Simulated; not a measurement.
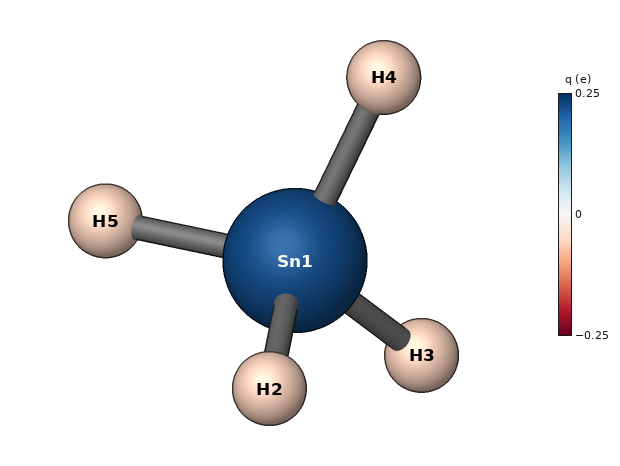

Atoms are coloured by their Mulliken charges. The geometry was computed by an optimisation with PBE0-D4/def2-TZVP. Properties computed with RKS PBE0-D4/def2-TZVP, core potentials on Sn.

Give the Mulliken charges atom by atom.

```csv
atom,value (e)
Sn1,0.22
H2,−0.06
H3,−0.06
H4,−0.06
H5,−0.06
```

Mulliken values depend strongly on the basis set and can even reverse the polarity of a bond.

The PBE0-D4/def2-TZVP vibrational analysis behind this (5 atoms in its input) took 8 s (wall time) on 4 threads of AMD EPYC 7R43. The host was shared, so the time is rough. The program was a development build.
